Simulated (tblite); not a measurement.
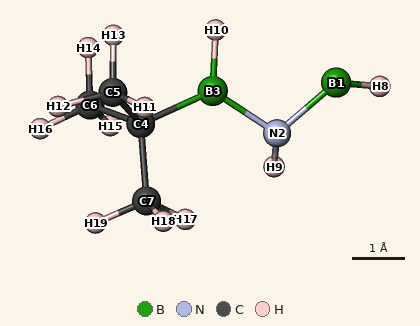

The input geometry (ball-and-stick view, seen at a tilt; atoms are numbered from 1 in the order of the input). Bond lengths as drawn: B–C 1.59 Å, B–H 1.18 to 1.19 Å, B–N 1.51 to 1.52 Å, C–C 1.51 to 1.52 Å, C–H 1.10 to 1.12 Å and H–N 1.05 Å.

Run report: C₄H₁₂B₂N, geometry relaxation

The run: geometry relaxation of C₄H₁₂B₂N, multiplicity 2. Method and program: GFN2-xTB geometry optimisation, gas phase (tblite 0.8.0).

It belongs to a series of runs on one base structure; here: H removed from B.

## Input file
```
{"job": {"kind": "relax", "xc": "GFN2-xTB", "basis": "xTB"}, "charge": 0, "multiplicity": 2}
B      2.877800     1.817100    -0.221700
N      2.020500     0.684400     0.309600
B      0.738200     0.710100    -0.479100
C     -0.540200    -0.153700    -0.083200
C     -1.766600     0.704500     0.145600
C     -0.844700    -1.036900    -1.285500
C     -0.223900    -1.037300     1.095100
H      4.026500     1.721400    -0.476600
H      2.517000    -0.240800     0.252300
H      0.558600     1.535100    -1.310900
H     -1.659600     1.316000     1.061400
H     -2.702900     0.100600     0.202000
H     -1.876400     1.350400    -0.761000
H     -1.072500    -0.319700    -2.110500
H      0.045900    -1.641100    -1.492300
H     -1.735200    -1.636400    -0.986700
H      0.852500    -1.318600     1.077700
H     -0.396200    -0.577600     2.079400
H     -0.828800    -1.968100     0.992000
```

The first line tells a small driver script what to run in tblite; the rest is the geometry in Å.

Machine: 1 CPU thread, shared host.

Run as:
```bash
OMP_NUM_THREADS=1 python <driver script> task.json out
```

## What the program printed
```
step      E/eV     max force
  0    -543.53309    3.941
  1    -543.95638    2.749
  2    -544.26595    2.232
  3    -544.38934    0.939
  4    -544.51428    0.991
  5    -544.55351    0.687
  6    -544.61218    0.669
  7    -544.65009    0.813
  8    -544.68954    0.747
  9    -544.72337    0.510
 10    -544.75292    0.424
 11    -544.77619    0.486
 12    -544.80193    0.492
 13    -544.82610    0.387
 14    -544.84616    0.408
 15    -544.86443    0.387
 16    -544.87321    0.303
 17    -544.88127    0.207
 18    -544.88967    0.184
 19    -544.89840    0.210
 20    -544.90540    0.168
 21    -544.90979    0.127
 22    -544.91347    0.209
 23    -544.91757    0.158
 24    -544.92321    0.165
 25    -544.92813    0.225
 26    -544.93460    0.263
 27    -544.94309    0.245
 28    -544.95186    0.220
 29    -544.95920    0.138
 30    -544.96321    0.128
 31    -544.96534    0.114
 32    -544.96711    0.083
 33    -544.96843    0.076
 34    -544.96946    0.072
 35    -544.97044    0.086
 36    -544.97169    0.084
 37    -544.97317    0.079
 38    -544.97464    0.091
 39    -544.97595    0.081
 40    -544.97723    0.079
 41    -544.97854    0.113
 42    -544.97987    0.135
 43    -544.98104    0.115
 44    -544.98191    0.078
 45    -544.98244    0.065
 46    -544.98277    0.046
 47    -544.98309    0.049
 48    -544.98340    0.038
 49    -544.98369    0.058
 50    -544.98400    0.060
 51    -544.98436    0.049
 52    -544.98481    0.057
 53    -544.98526    0.055
 54    -544.98563    0.037
 55    -544.98588    0.038
 56    -544.98608    0.035
 57    -544.98628    0.037
 58    -544.98647    0.033
 59    -544.98664    0.035
 60    -544.98679    0.026
 61    -544.98689    0.021
 62    -544.98697    0.018
 63    -544.98702    0.022
 64    -544.98709    0.021
 65    -544.98715    0.021
 66    -544.98722    0.025
 67    -544.98729    0.027
 68    -544.98736    0.025
 69    -544.98744    0.023
 70    -544.98750    0.020
 71    -544.98755    0.018
 72    -544.98760    0.017
 73    -544.98766    0.019
 74    -544.98773    0.020
 75    -544.98780    0.017
 76    -544.98786    0.019
 77    -544.98792    0.021
 78    -544.98798    0.021
 79    -544.98802    0.013
 80    -544.98806    0.014
 81    -544.98811    0.019
 82    -544.98816    0.026
 83    -544.98823    0.024
 84    -544.98828    0.018
 85    -544.98832    0.017
 86    -544.98837    0.019
 87    -544.98842    0.023
 88    -544.98847    0.018
 89    -544.98850    0.012
 90    -544.98853    0.011
 91    -544.98856    0.015
 92    -544.98858    0.014
 93    -544.98859    0.009
```

## Trajectory as extended XYZ (Å, eV, eV/Å), 6 of the 94 frames kept, from step=0 to step=93
```
19
Properties=species:S:1:pos:R:3:forces:R:3 step=0 energy=-543.53309
B     2.8778    1.8171   -0.2217   -0.7560  -1.7720   1.2360
N     2.0205    0.6844    0.3096    0.8240   1.0650  -3.7040
B     0.7382    0.7101   -0.4791    0.7950   0.7680   1.2680
C    -0.5402   -0.1537   -0.0832    0.9000   0.0920   0.0630
C    -1.7666    0.7045    0.1456   -0.7490   0.6830  -0.3190
C    -0.8447   -1.0369   -1.2855   -0.4360   0.3620  -0.1390
C    -0.2239   -1.0373    1.0951    0.2520  -1.3360   0.7370
H     4.0265    1.7214   -0.4766   -0.2880  -0.0800   0.0930
H     2.5170   -0.2408    0.2523   -0.8430   1.0720   0.8130
H     0.5586    1.5351   -1.3109    0.1710  -0.0240   0.2160
H    -1.6596    1.3160    1.0614   -0.1800  -0.2390  -0.6350
H    -2.7029    0.1006    0.2020    0.7260   0.3110   0.1830
H    -1.8764    1.3504   -0.7610   -0.0710  -0.1640   0.9460
H    -1.0725   -0.3197   -2.1105    0.0800  -1.1280   0.2530
H     0.0459   -1.6411   -1.4923   -0.6000  -0.0770  -0.2990
H    -1.7352   -1.6364   -0.9867    0.6810   0.1190  -0.8220
H     0.8525   -1.3186    1.0777   -0.7900  -0.0670   0.0610
H    -0.3962   -0.5776    2.0794   -0.1220  -0.0930  -0.4880
H    -0.8288   -1.9681    0.9920    0.4080   0.5090   0.5370
19
Properties=species:S:1:pos:R:3:forces:R:3 step=19 energy=-544.89840
B     3.0531    1.6954   -0.4626   -0.0890  -0.0410   0.0150
N     2.0180    0.8249   -0.0892   -0.0540  -0.0750  -0.0150
B     0.6714    0.8918   -0.5053   -0.1000  -0.1280  -0.0450
C    -0.4845   -0.1650   -0.1201   -0.0460   0.0270   0.0310
C    -1.7459    0.6690    0.1855    0.0690  -0.0410  -0.0510
C    -0.7982   -1.0683   -1.3342    0.0130   0.1050   0.0960
C    -0.2218   -1.0612    1.1025    0.0200   0.0270  -0.0570
H     4.1750    1.5120   -0.1948    0.0470  -0.0430   0.0460
H     2.2561    0.0267    0.4999    0.0200   0.0240   0.0230
H     0.3626    1.7851   -1.1960    0.0570   0.0430  -0.0620
H    -1.5683    1.2671    1.0815   -0.1700  -0.0370  -0.1180
H    -2.6180    0.0289    0.3391    0.1230   0.0840   0.0510
H    -1.9479    1.3433   -0.6457   -0.1040  -0.0460   0.1030
H    -1.0283   -0.4582   -2.2075    0.0840  -0.0740   0.0300
H     0.0404   -1.7262   -1.5703   -0.0700   0.1250   0.0260
H    -1.6717   -1.6882   -1.1163    0.1020   0.0370  -0.0320
H     0.7848   -1.4774    1.1107    0.0010   0.0000  -0.0790
H    -0.3651   -0.4928    2.0210    0.0940  -0.0410  -0.0180
H    -0.9217   -1.8976    1.1095    0.0050   0.0550   0.0550
19
Properties=species:S:1:pos:R:3:forces:R:3 step=37 energy=-544.97317
B     3.0873    1.5559   -0.4894    0.0090   0.0670   0.0090
N     1.9743    0.7922   -0.1109    0.0470  -0.0520   0.0360
B     0.6388    0.9235   -0.5469    0.0320  -0.0290   0.0290
C    -0.5125   -0.1039   -0.1126   -0.0300  -0.0440   0.0170
C    -1.8174    0.6395    0.2097   -0.0040   0.0070   0.0030
C    -0.7558   -1.0138   -1.3304   -0.0100  -0.0080  -0.0180
C    -0.1714   -1.0113    1.0760    0.0150  -0.0140   0.0360
H     4.1614    1.3898   -0.0482   -0.0530  -0.0440  -0.0030
H     2.1438    0.0375    0.5560   -0.0340   0.0510  -0.0240
H     0.3864    1.7799   -1.3037   -0.0050   0.0330  -0.0060
H    -1.6752    1.2909    1.0705   -0.0200   0.0220  -0.0320
H    -2.6226   -0.0587    0.4438    0.0620  -0.0060  -0.0280
H    -2.1272    1.2483   -0.6368    0.0000   0.0020   0.0360
H    -0.9537   -0.4220   -2.2207   -0.0320  -0.0200  -0.0090
H     0.1194   -1.6331   -1.5189   -0.0130  -0.0010  -0.0360
H    -1.6080   -1.6679   -1.1472    0.0110   0.0040  -0.0320
H     0.7706   -1.5362    0.9107   -0.0590  -0.0070   0.0330
H    -0.0973   -0.4369    1.9992    0.0380  -0.0120  -0.0410
H    -0.9506   -1.7645    1.2076    0.0470   0.0520   0.0290
19
Properties=species:S:1:pos:R:3:forces:R:3 step=56 energy=-544.98608
B     3.0816    1.5841   -0.4182   -0.0110  -0.0160   0.0040
N     1.9611    0.8150   -0.0745   -0.0040  -0.0270   0.0110
B     0.6368    0.9302   -0.5481    0.0070   0.0280   0.0050
C    -0.5117   -0.1120   -0.1324    0.0300   0.0130   0.0130
C    -1.8194    0.6237    0.1979    0.0110   0.0060  -0.0080
C    -0.7667   -1.0227   -1.3476    0.0030   0.0050   0.0100
C    -0.1482   -0.9945    1.0690    0.0030  -0.0150   0.0080
H     4.1567    1.3223   -0.0319   -0.0030   0.0140   0.0010
H     2.1211    0.0475    0.5773   -0.0140   0.0080  -0.0060
H     0.3959    1.7997   -1.2954   -0.0250  -0.0050  -0.0100
H    -1.6808    1.2869    1.0493    0.0050   0.0130  -0.0040
H    -2.6102   -0.0845    0.4443    0.0120  -0.0160  -0.0090
H    -2.1470    1.2190   -0.6500    0.0000   0.0270  -0.0060
H    -1.0130   -0.4280   -2.2240   -0.0090  -0.0070  -0.0040
H     0.1167   -1.6160   -1.5763    0.0020   0.0020  -0.0080
H    -1.5948   -1.7017   -1.1487   -0.0010  -0.0120   0.0120
H     0.7313   -1.6026    0.8614    0.0030  -0.0110  -0.0070
H     0.0484   -0.3850    1.9500    0.0030  -0.0020  -0.0040
H    -0.9676   -1.6721    1.3056   -0.0110  -0.0070   0.0010
19
Properties=species:S:1:pos:R:3:forces:R:3 step=74 energy=-544.98773
B     3.0761    1.5909   -0.4100   -0.0040  -0.0110   0.0060
N     1.9579    0.8166   -0.0715    0.0000  -0.0010  -0.0010
B     0.6364    0.9305   -0.5515    0.0060  -0.0040  -0.0060
C    -0.5076   -0.1141   -0.1338    0.0120   0.0130   0.0060
C    -1.8095    0.6325    0.1928   -0.0030   0.0040  -0.0030
C    -0.7705   -1.0300   -1.3430    0.0000   0.0070   0.0040
C    -0.1468   -1.0012    1.0659    0.0010  -0.0010   0.0000
H     4.1503    1.3396   -0.0160    0.0060   0.0070   0.0060
H     2.1124    0.0487    0.5810    0.0050   0.0090  -0.0030
H     0.3906    1.7973   -1.3014   -0.0010  -0.0190   0.0060
H    -1.6708    1.2899    1.0485    0.0050  -0.0040   0.0100
H    -2.6093   -0.0695    0.4253   -0.0040  -0.0120   0.0070
H    -2.1221    1.2393   -0.6529   -0.0090   0.0130  -0.0080
H    -1.0528   -0.4429   -2.2134   -0.0050  -0.0020  -0.0060
H     0.1206   -1.6030   -1.5933   -0.0040   0.0000  -0.0060
H    -1.5772   -1.7276   -1.1207    0.0000  -0.0080  -0.0060
H     0.7172   -1.6277    0.8459   -0.0030   0.0060   0.0020
H     0.0729   -0.3971    1.9454   -0.0070  -0.0040  -0.0140
H    -0.9776   -1.6630    1.3103    0.0050   0.0080   0.0070
19
Properties=species:S:1:pos:R:3:forces:R:3 step=93 energy=-544.98859
B     3.0780    1.5894   -0.4077   -0.0020   0.0020   0.0020
N     1.9613    0.8095   -0.0769   -0.0010   0.0020   0.0000
B     0.6431    0.9162   -0.5675    0.0010   0.0000  -0.0030
C    -0.5071   -0.1165   -0.1389    0.0040   0.0040   0.0030
C    -1.8035    0.6367    0.1962    0.0000   0.0000   0.0000
C    -0.7802   -1.0324   -1.3462   -0.0010   0.0020   0.0040
C    -0.1467   -1.0009    1.0626    0.0020   0.0010  -0.0010
H     4.1432    1.3733    0.0295    0.0030  -0.0020   0.0040
H     2.1118    0.0537    0.5902    0.0010   0.0030   0.0020
H     0.4039    1.7678   -1.3359   -0.0020  -0.0040  -0.0010
H    -1.6598    1.2772    1.0642    0.0030   0.0020  -0.0020
H    -2.6080   -0.0639    0.4180   -0.0030  -0.0010  -0.0020
H    -2.1121    1.2608   -0.6386    0.0000   0.0000  -0.0020
H    -1.0969   -0.4467   -2.2057   -0.0010  -0.0030  -0.0030
H     0.1168   -1.5837   -1.6227   -0.0020  -0.0020   0.0000
H    -1.5645   -1.7504   -1.1093   -0.0090   0.0020  -0.0010
H     0.7072   -1.6398    0.8401    0.0030   0.0020  -0.0020
H     0.0876   -0.3922    1.9349    0.0030  -0.0040   0.0000
H    -0.9838   -1.6489    1.3212    0.0030  -0.0030  -0.0010
```

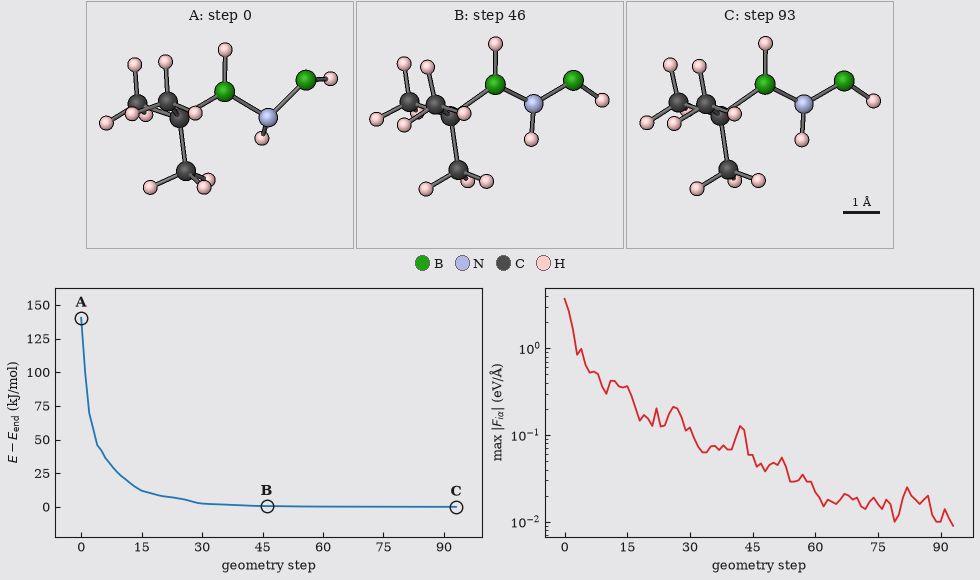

Frames of the relaxation (ball-and-stick view, seen at a tilt) above the curves, on which the letters mark them (steps are counted from 0).

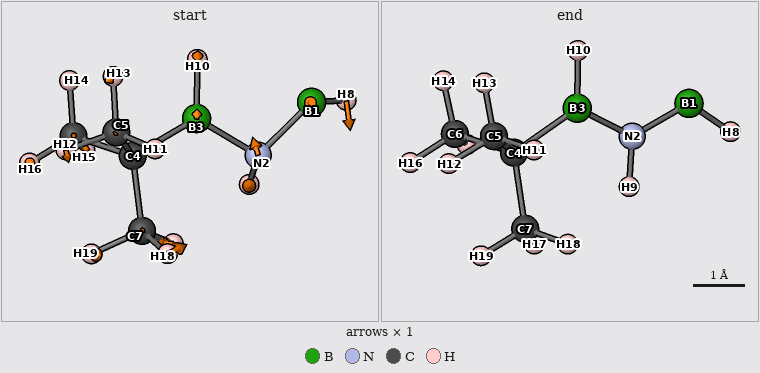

Before (left) and after (right) the relaxation, at one scale (ball-and-stick view, seen at a tilt). The orange arrows give the displacements, at true length. The atom that moves furthest after the best rigid fit is H8 (0.63 Å). Largest moves by element: H 0.63 Å, N 0.41 Å, B 0.36 Å, C 0.09 Å. Among the contacts that change: B1–N2 1.517 → 1.402 Å, N2–B3 1.506 → 1.411 Å, N2–H9 1.052 → 1.019 Å, C4–C7 1.506 → 1.535 Å. Among the angles that change: B1–N2–B3 106.6° → 128.3°, C4–C6–H14 104.6° → 110.6°, H15–C6–H16 113.8° → 108.3°. The energy falls by 140.4 kJ/mol in 93 geometry steps. Largest force component: 3.7 eV/Å at the start, 0.009 eV/Å at the end. (Atoms are counted from 1 in the order of the input.)

## Key numbers

- outcome: converged
- total energy: −544.9886 eV
- wall time: 0.57 s
- peak memory: 0.18 GiB

Hardware: one thread of Arm Neoverse V1. The machine was shared with other jobs.
